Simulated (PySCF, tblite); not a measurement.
# C7H12: changes of charge, electronic excitations, EPR parameters

Wanted: changes of charge, electronic excitations, EPR parameters for C7H12 (`CC#CCCCC`).

Programs: tblite 0.8.0 and PySCF 2.14.0, with routines of our own; each step states its level. All values are computed. Atoms count from 0.

## 1. The starting structure

19 atoms, charge 0, multiplicity 1; geometry from: start built from the parent or by distance geometry.

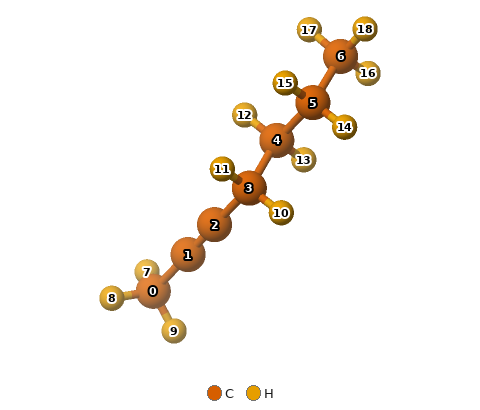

The starting geometry (carbon orange, hydrogen amber).

## 2. Geometry optimisation with GFN2-xTB

Job settings and geometry (Å):

```
{"job": {"kind": "relax", "xc": "GFN2-xTB", "basis": "xTB"}, "charge": 0, "multiplicity": 1}
C      4.125200    -0.592500    -0.026600
C      2.741600    -0.043200    -0.163800
C      1.655700     0.378800    -0.235300
C      0.273300     0.939900    -0.379900
C     -0.761500    -0.072800     0.180000
C     -2.188300     0.484100     0.037000
C     -3.208300    -0.494800     0.559100
H      4.134000    -1.464100     0.624500
H      4.792300     0.150600     0.412500
H      4.493700    -0.872500    -0.996500
H      0.059500     1.152700    -1.417100
H      0.196300     1.860000     0.197700
H     -0.555800    -0.301400     1.236100
H     -0.675300    -1.014800    -0.395300
H     -2.406100     0.730300    -1.003000
H     -2.266600     1.426200     0.627200
H     -3.172900    -1.433700     0.011900
H     -3.038400    -0.736500     1.623800
H     -4.218000    -0.077700     0.480900
```

Started as:

```console
$ OMP_NUM_THREADS=1 python redox_run.py task.json out
```

One launch serves the whole session: the jobs run in the order shown.

Output:

```text
step      E/eV     max force
  0    -572.62652    5.149
  1    -572.13204   10.708
  2    -572.77205    1.248
  3    -572.78572    0.464
  4    -572.79117    0.301
  5    -572.79914    0.114
  6    -572.80065    0.112
  7    -572.80410    0.082
  8    -572.80482    0.067
  9    -572.80526    0.056
 10    -572.80557    0.039
 11    -572.80591    0.034
 12    -572.80609    0.024
 13    -572.80617    0.021
 14    -572.80624    0.021
 15    -572.80630    0.018
 16    -572.80636    0.016
 17    -572.80640    0.016
 18    -572.80644    0.019
 19    -572.80650    0.019
 20    -572.80654    0.017
 21    -572.80657    0.012
 22    -572.80658    0.008
```

Hardware: 1 thread of Intel Xeon 6975P-C, shared host.

Along the way: (the energy doesn't fall at every step)

| step | energy from step 0 (eV) | largest force (eV/Å) |
| --- | --- | --- |
| 0 | 0.0000 | 5.1489 |
| 1 | 0.4945 | 10.7081 |
| 2 | -0.1455 | 1.2478 |
| 3 | -0.1592 | 0.4643 |
| 4 | -0.1646 | 0.3010 |
| 5 | -0.1726 | 0.1143 |
| 6 | -0.1741 | 0.1124 |
| 7 | -0.1776 | 0.0824 |
| 8 | -0.1783 | 0.0669 |
| 9 | -0.1787 | 0.0564 |
| 10 | -0.1790 | 0.0388 |
| 11 | -0.1794 | 0.0345 |
| 12 | -0.1796 | 0.0242 |
| 13 | -0.1796 | 0.0215 |
| 14 | -0.1797 | 0.0209 |
| 15 | -0.1798 | 0.0175 |
| 16 | -0.1798 | 0.0164 |
| 17 | -0.1799 | 0.0162 |
| 18 | -0.1799 | 0.0188 |
| 19 | -0.1800 | 0.0195 |
| 20 | -0.1800 | 0.0173 |
| 21 | -0.1800 | 0.0118 |
| 22 | -0.1801 | 0.0077 |

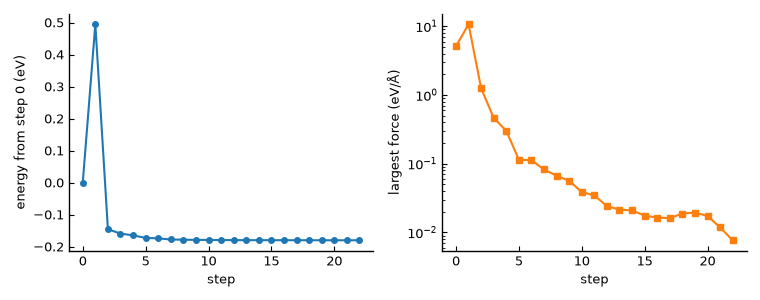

Energy and largest force along the relaxation.

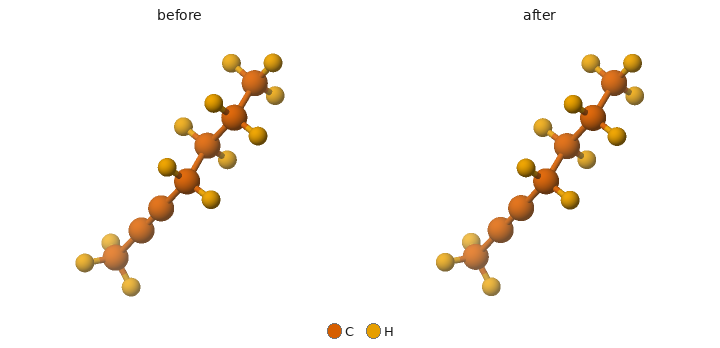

Before and after, at one scale.

Distances of close pairs at the start and the end, largest changes first:

| bond | before (Å) | after (Å) | change (Å) |
| --- | --- | --- | --- |
| C2–C3 | 1.499 | 1.451 | -0.048 |
| C0–C1 | 1.495 | 1.448 | -0.047 |
| C1–C2 | 1.167 | 1.198 | +0.031 |
| C5–H15 | 1.114 | 1.093 | -0.022 |
| C3–C4 | 1.552 | 1.532 | -0.021 |
| C6–H17 | 1.105 | 1.088 | -0.017 |
| C5–C6 | 1.507 | 1.523 | +0.016 |
| C0–H9 | 1.075 | 1.090 | +0.015 |

The next job starts from the end point, and lists it.

## 3. Harmonic vibrations with GFN2-xTB

Job settings and geometry (Å):

```
{"job": {"kind": "ir", "xc": "GFN2-xTB", "basis": "xTB"}, "charge": 0, "multiplicity": 1}
C      4.086977    -0.580833    -0.024671
C      2.742075    -0.056367    -0.140119
C      1.635077     0.390683    -0.243244
C      0.288197     0.917043    -0.359279
C     -0.753404    -0.072744     0.171245
C     -2.169058     0.484878     0.050739
C     -3.210489    -0.498849     0.568862
H      4.091578    -1.459308     0.620354
H      4.746439     0.174357     0.403028
H      4.465455    -0.862743    -1.007266
H      0.082347     1.138384    -1.411406
H      0.222985     1.854660     0.201793
H     -0.536048    -0.297252     1.218244
H     -0.679314    -1.007198    -0.389981
H     -2.379295     0.715616    -0.996706
H     -2.240433     1.417967     0.615222
H     -3.170824    -1.427752     0.004109
H     -3.030639    -0.728911     1.616856
H     -4.211230    -0.083129     0.475564
```

Output:

```text
mode    cm-1     km/mol
  1     -23.5      0.01
  2      65.1      0.10
  3      77.7      0.43
  4     105.0      0.01
  5     218.9      2.08
  6     228.1      1.11
  7     237.6      1.37
  8     279.2      0.79
  9     305.2      0.00
 10     370.1      0.05
 11     455.8      1.53
 12     770.5     10.10
 13     804.3      0.41
 14     821.5      0.18
 15     939.2      1.59
 16     940.9      4.36
 17    1024.0      7.05
 18    1026.4      6.83
 19    1061.6      0.30
 20    1101.7      1.64
 21    1102.3      0.92
 22    1126.0      3.76
 23    1208.3     33.01
 24    1213.8      0.71
 25    1260.3      0.92
 26    1265.2      0.02
 27    1281.1      0.00
 28    1334.1      2.89
 29    1370.2      0.04
 30    1392.4      1.43
 31    1417.0      0.93
 32    1459.5      0.27
 33    1461.0      4.09
 34    1461.9      4.32
 35    1496.7      0.01
 36    1498.9      0.37
 37    1504.7      2.47
 38    1507.7      1.34
 39    2422.0      0.69
 40    2931.3     25.40
 41    2949.0     31.45
 42    2957.7      6.27
 43    2974.3    101.18
 44    2975.1     18.37
 45    2985.5     64.56
 46    2997.9     31.51
 47    2999.5     31.23
 48    3007.7     36.24
 49    3030.9     60.13
 50    3032.3     61.26
 51    3038.0     32.70
ZPE 439.737  H(298)-E 467.635  G(298)-E 350.126 kJ/mol  S 394.13 J/(mol K)
```

The strongest bands and the atoms that carry them (share of the mass-weighted mode):

| cm⁻¹ | km/mol | atoms |
| --- | --- | --- |
| 1208 | 33.0 | C2 23 %, C1 22 %, H10 14 %, H11 13 % |
| 2974 | 101.2 | H13 35 %, H12 32 %, H14 17 % |
| 2986 | 64.6 | H13 43 %, H12 38 % |
| 2998 | 31.5 | H9 54 %, H8 36 % |
| 3008 | 36.2 | H7 41 %, H8 29 %, H9 27 % |
| 3031 | 60.1 | H17 57 %, H16 32 % |
| 3032 | 61.3 | H18 55 %, H16 27 % |
| 3038 | 32.7 | H18 37 %, H16 34 %, H17 27 % |

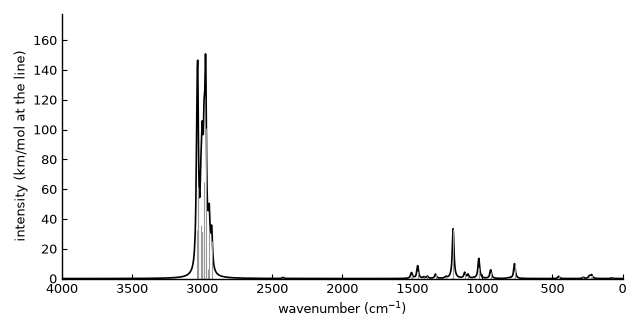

The infrared spectrum from these modes, unscaled. Lines are broadened to a width of 14 cm⁻¹ (Lorentzian).

## 4. Geometry optimisation at PBE0-D3(BJ)/ma-def2-SVP

The job, as its differences from that of step 3:

```diff
@@ -1,2 +1,2 @@
-{"job": {"kind": "ir", "xc": "GFN2-xTB", "basis": "xTB"}, "charge": 0, "multiplicity": 1}
+{"job": {"xc": "PBE0", "basis": "ma-def2-SVP", "d3": "d3bj", "grid": 1, "kind": "geom"}, "charge": 0, "multiplicity": 1}
 C      4.086977    -0.580833    -0.024671
```

Output:

```text
step   0  E = -273.39444416  max force = 0.023011
step   1  E = -273.39672678  max force = 0.003002
step   2  E = -273.39676612  max force = 0.000216
step   3  E = -273.39676708  max force = 0.000160
optimisation converged
```

Run time: 36 s. Hardware: 1 thread of Intel Xeon 6975P-C, shared host.

Step by step:

| step | energy from step 0 (eV) | largest force component (eV/Å) |
| --- | --- | --- |
| 0 | 0.0000 | 1.1833 |
| 1 | -0.0621 | 0.1544 |
| 2 | -0.0632 | 0.0111 |
| 3 | -0.0632 | 0.0082 |

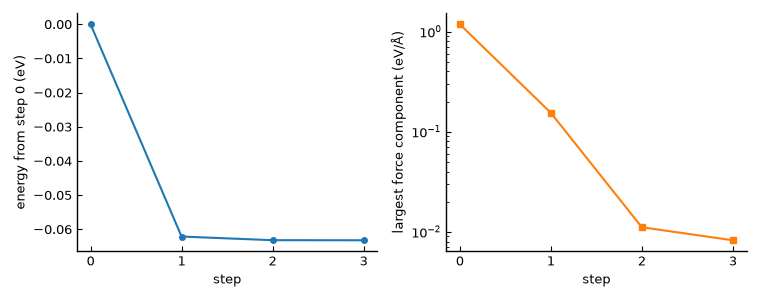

Energy and largest force along the relaxation.

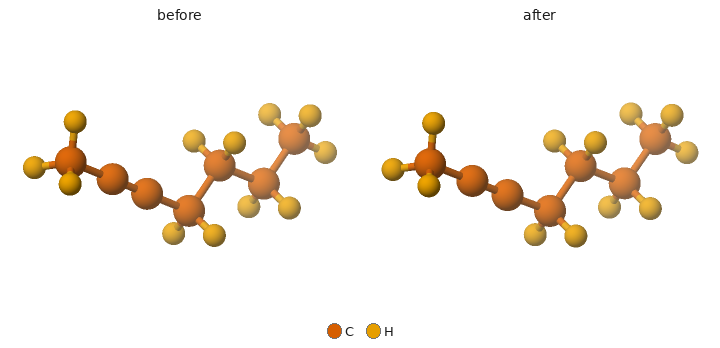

Before and after, at one scale.

Close pairs (by a distance rule), those that changed most:

| bond | before (Å) | after (Å) | change (Å) |
| --- | --- | --- | --- |
| C1–C2 | 1.198 | 1.213 | +0.015 |
| C6–H16 | 1.088 | 1.102 | +0.014 |
| C6–H17 | 1.088 | 1.102 | +0.014 |
| C6–H18 | 1.088 | 1.101 | +0.013 |
| C5–H15 | 1.093 | 1.104 | +0.012 |
| C5–H14 | 1.093 | 1.105 | +0.012 |
| C0–H7 | 1.090 | 1.101 | +0.011 |
| C0–H8 | 1.090 | 1.101 | +0.011 |

The next job starts from the end point, and lists it.

| at the end point | value |
| --- | --- |
| point group (found at 0.08 Å tolerance) | C1 |
| rotational constants (GHz, main isotopes) | 10.667, 0.795, 0.757 |
| dipole moment (D) | 0.13 |

## 5. Single point (C7H12): wB97X-D3(BJ)/ma-def2-TZVP

Geometry: PBE0-D3(BJ)/ma-def2-SVP.

Job settings and geometry (Å):

```
{"job": {"kind": "sp", "xc": "wB97X", "basis": "ma-def2-TZVP", "d3": "d3bj", "grid": 2}, "charge": 0, "multiplicity": 1}
C      4.132123    -0.550192    -0.033987
C      2.777624    -0.029744    -0.144478
C      1.650660     0.410134    -0.238625
C      0.283942     0.909234    -0.341256
C     -0.768815    -0.074410     0.173957
C     -2.188774     0.459889     0.052369
C     -3.241570    -0.512499     0.560696
H      4.163889    -1.441787     0.611541
H      4.813746     0.198830     0.398274
H      4.531859    -0.837104    -1.019089
H      0.067942     1.159312    -1.395167
H      0.201695     1.860221     0.214333
H     -0.548826    -0.317132     1.227643
H     -0.676692    -1.023182    -0.381780
H     -2.393767     0.708985    -1.003985
H     -2.266847     1.413062     0.604875
H     -3.213940    -1.460858     0.000425
H     -3.082256    -0.754277     1.623851
H     -4.256881    -0.098833     0.463159
```

Output:

```text
coarse grid: 15048 points
cycle   1  E = -274.1619923519  dE =  8.921e-01  |g| = 3.035e-01  |ddm| = 5.272e+00
cycle   2  E = -274.1845923913  dE = -2.260e-02  |g| = 1.490e-01  |ddm| = 1.300e+00
cycle   3  E = -274.1897349096  dE = -5.143e-03  |g| = 4.047e-02  |ddm| = 2.952e-01
cycle   4  E = -274.1901810088  dE = -4.461e-04  |g| = 8.085e-03  |ddm| = 9.545e-02
cycle   5  E = -274.1901968580  dE = -1.585e-05  |g| = 3.071e-03  |ddm| = 2.344e-02
cycle   6  E = -274.1901989513  dE = -2.093e-06  |g| = 1.398e-03  |ddm| = 7.225e-03
final grid: 142920 points
cycle   7  E = -274.1676403330  dE = -6.245e-05  |g| = 3.536e-03  |ddm| = 2.518e-01
cycle   8  E = -274.1676410992  dE = -7.661e-07  |g| = 3.076e-03  |ddm| = 1.961e-02
cycle   9  E = -274.1676431273  dE = -2.028e-06  |g| = 7.350e-04  |ddm| = 3.266e-03
cycle  10  E = -274.1676432368  dE = -1.095e-07  |g| = 2.831e-04  |ddm| = 1.453e-03
cycle  11  E = -274.1676432566  dE = -1.986e-08  |g| = 2.703e-05  |ddm| = 5.369e-04
cycle  12  E = -274.1676432570  dE = -3.073e-10  |g| = 1.181e-05  |ddm| = 1.090e-04
converged SCF energy = -274.1676432570
```

It took 25 s on 1 thread of Intel Xeon 6975P-C, shared host; peak memory 1.4 GiB.

## 6. Single point (C7H12+ (doublet)): wB97X-D3(BJ)/ma-def2-TZVP

Geometry: PBE0-D3(BJ)/ma-def2-SVP, that of another charge or spin state.

The job, as its differences from that of step 5:

```diff
@@ -1,2 +1,2 @@
-{"job": {"kind": "sp", "xc": "wB97X", "basis": "ma-def2-TZVP", "d3": "d3bj", "grid": 2}, "charge": 0, "multiplicity": 1}
+{"job": {"kind": "sp", "xc": "wB97X", "basis": "ma-def2-TZVP", "d3": "d3bj", "grid": 2}, "charge": 1, "multiplicity": 2}
 C      4.132123    -0.550192    -0.033987
```

Output:

```text
final grid: 142920 points
cycle   1  E = -273.8251744505  dE = -5.329e-09  |g| = 2.887e-05  |ddm| = 7.595e-05
converged SCF energy = -273.8251744505
```

It took 1.7 min on 1 thread of Intel Xeon 6975P-C, shared host; peak memory 1.7 GiB.

## 7. Optimising the geometry with GFN2-xTB

This step treats C7H12+ (doublet), labelled `C[C]=[C+]CCCC` (the label fixes atoms and charge, not where charge and spin sit).

Job settings and geometry (Å):

```
{"job": {"kind": "relax", "xc": "GFN2-xTB", "basis": "xTB"}, "charge": 1, "multiplicity": 2}
C      4.148400    -0.556300    -0.039300
C      2.766900    -0.021100    -0.167500
C      1.668100     0.402500    -0.235400
C      0.281400     0.923900    -0.361900
C     -0.772000    -0.078300     0.185300
C     -2.199800     0.458200     0.043600
C     -3.241100    -0.506700     0.549700
H      4.175300    -1.432800     0.616600
H      4.822800     0.192000     0.397000
H      4.522500    -0.839800    -1.013800
H      0.061000     1.155300    -1.402000
H      0.193200     1.853500     0.214200
H     -0.560000    -0.314800     1.244200
H     -0.669300    -1.025100    -0.390700
H     -2.401200     0.725900    -1.003500
H     -2.273200     1.415000     0.625900
H     -3.212700    -1.454700     0.003400
H     -3.085800    -0.765700     1.620400
H     -4.259000    -0.093000     0.471500
```

Output:

```text
step      E/eV     max force
  0    -559.32996    6.225
  1    -558.89368    9.734
  2    -559.53675    1.645
  3    -559.56514    0.736
  4    -559.57770    0.413
  5    -559.59862    0.187
  6    -559.60258    0.162
  7    -559.61237    0.171
  8    -559.61423    0.109
  9    -559.61521    0.079
 10    -559.61569    0.058
 11    -559.61628    0.052
 12    -559.61661    0.046
 13    -559.61676    0.022
 14    -559.61685    0.022
 15    -559.61695    0.024
 16    -559.61704    0.026
 17    -559.61712    0.023
 18    -559.61718    0.018
 19    -559.61725    0.018
 20    -559.61731    0.017
 21    -559.61737    0.014
 22    -559.61740    0.010
 23    -559.61742    0.011
 24    -559.61744    0.011
 25    -559.61745    0.007
```

The steps of the relaxation: (the energy doesn't fall at every step)

| step | energy from step 0 (eV) | largest force (eV/Å) |
| --- | --- | --- |
| 0 | 0.0000 | 6.2247 |
| 1 | 0.4363 | 9.7337 |
| 2 | -0.2068 | 1.6455 |
| 3 | -0.2352 | 0.7359 |
| 4 | -0.2477 | 0.4132 |
| 5 | -0.2687 | 0.1870 |
| 6 | -0.2726 | 0.1620 |
| 7 | -0.2824 | 0.1711 |
| 8 | -0.2843 | 0.1091 |
| 9 | -0.2853 | 0.0787 |
| 10 | -0.2857 | 0.0579 |
| 11 | -0.2863 | 0.0517 |
| 12 | -0.2867 | 0.0456 |
| 13 | -0.2868 | 0.0225 |
| 14 | -0.2869 | 0.0218 |
| 15 | -0.2870 | 0.0241 |
| 16 | -0.2871 | 0.0262 |
| 17 | -0.2872 | 0.0230 |
| 18 | -0.2872 | 0.0183 |
| 19 | -0.2873 | 0.0185 |
| 20 | -0.2873 | 0.0172 |
| 21 | -0.2874 | 0.0139 |
| 22 | -0.2874 | 0.0102 |
| 23 | -0.2875 | 0.0112 |
| 24 | -0.2875 | 0.0110 |
| 25 | -0.2875 | 0.0071 |

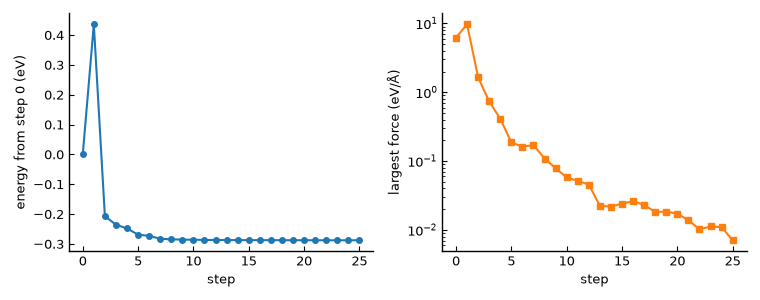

Energy and force, step by step.

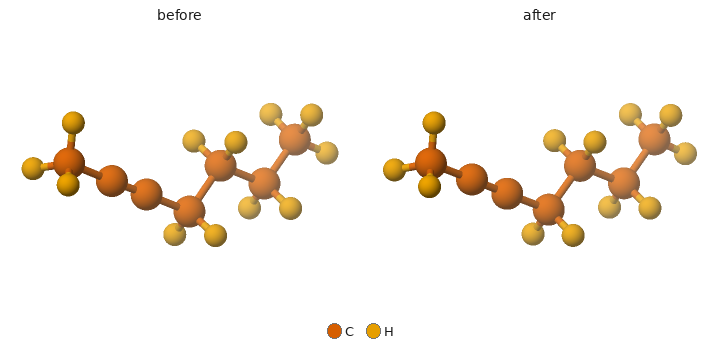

Before and after, at one scale.

Close pairs (by a distance rule), those that changed most:

| bond | before (Å) | after (Å) | change (Å) |
| --- | --- | --- | --- |
| C0–C1 | 1.487 | 1.418 | -0.069 |
| C2–C3 | 1.487 | 1.427 | -0.060 |
| C1–C2 | 1.180 | 1.219 | +0.040 |
| C3–C4 | 1.554 | 1.524 | -0.029 |
| C5–H15 | 1.122 | 1.097 | -0.026 |
| C6–H17 | 1.112 | 1.091 | -0.022 |
| C4–H13 | 1.113 | 1.096 | -0.017 |
| C6–H18 | 1.102 | 1.086 | -0.015 |

The final coordinates are the input of the step that follows.

## 8. Harmonic vibrations with GFN2-xTB

Job settings and geometry (Å):

```
{"job": {"kind": "ir", "xc": "GFN2-xTB", "basis": "xTB"}, "charge": 1, "multiplicity": 2}
C      4.096105    -0.542227    -0.025990
C      2.771338    -0.048725    -0.134916
C      1.637537     0.389172    -0.231664
C      0.303083     0.882791    -0.336849
C     -0.764805    -0.077041     0.175136
C     -2.180299     0.461247     0.056595
C     -3.230170    -0.507523     0.557299
H      4.133475    -1.429732     0.606152
H      4.759161     0.234946     0.364285
H      4.475839    -0.800065    -1.020940
H      0.120301     1.147569    -1.388862
H      0.255040     1.841948     0.200100
H     -0.554573    -0.324145     1.221758
H     -0.687264    -1.023864    -0.370854
H     -2.401302     0.716396    -0.987120
H     -2.273624     1.403852     0.609873
H     -3.200810    -1.446247     0.002477
H     -3.070124    -0.760852     1.606126
H     -4.223405    -0.079350     0.455226
```

Output:

```text
mode    cm-1     km/mol
  1      34.0      3.84
  2      45.3      0.11
  3      80.4      3.48
  4      82.1      0.06
  5     170.2      8.16
  6     206.2      7.42
  7     231.1      4.73
  8     289.2      1.40
  9     359.6      0.57
 10     366.3     14.14
 11     463.3     20.23
 12     659.2    140.54
 13     704.7      2.61
 14     774.9     40.95
 15     808.0     61.14
 16     899.0     42.46
 17     921.6     16.05
 18     955.1     55.41
 19     973.0     26.59
 20    1022.2      6.22
 21    1046.7      4.14
 22    1063.9     22.14
 23    1076.2    101.73
 24    1114.5     39.92
 25    1137.2      1.81
 26    1192.8     59.90
 27    1252.1     15.06
 28    1269.4     66.04
 29    1280.1    420.63
 30    1306.0    167.87
 31    1312.3     84.18
 32    1333.2     19.51
 33    1338.7      7.10
 34    1376.3    118.69
 35    1386.1     75.77
 36    1399.8    548.23
 37    1402.8     70.05
 38    1446.9     57.50
 39    2258.4   1488.22
 40    2856.7      9.31
 41    2891.8     18.82
 42    2895.9      1.04
 43    2926.3      0.30
 44    2928.7    124.91
 45    2929.8     46.09
 46    2950.6      5.39
 47    2965.6    164.62
 48    2984.1      0.96
 49    3002.3    170.42
 50    3007.8     14.49
 51    3060.1      8.31
ZPE 421.315  H(298)-E 450.139  G(298)-E 329.547 kJ/mol  S 404.47 J/(mol K)
```

Which atoms move in the most intense modes:

| cm⁻¹ | km/mol | atoms |
| --- | --- | --- |
| 659 | 140.5 | H11 26 %, H10 25 %, C3 23 % |
| 1280 | 420.6 | H11 28 %, H10 24 %, H9 15 %, H8 14 % |
| 1306 | 167.9 | C3 15 %, H9 12 %, H8 12 %, H14 10 % |
| 1400 | 548.2 | H14 30 %, H15 30 % |
| 2258 | 1488.2 | C1 50 %, C2 48 % |
| 2929 | 124.9 | H9 67 % |
| 2966 | 164.6 | H8 83 %, H9 12 % |
| 3002 | 170.4 | H17 48 %, H16 45 % |

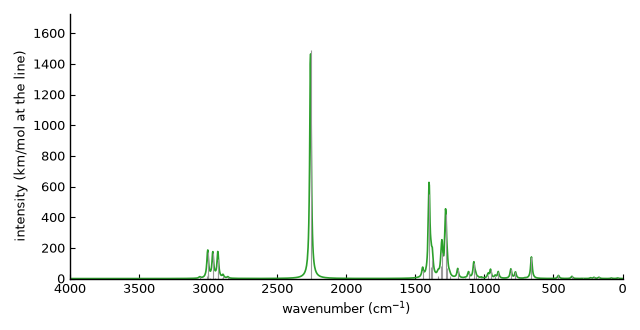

The infrared spectrum from these modes, unscaled. Lines are broadened to a width of 14 cm⁻¹ (Lorentzian).

(Part 1 of 4 ends here.)
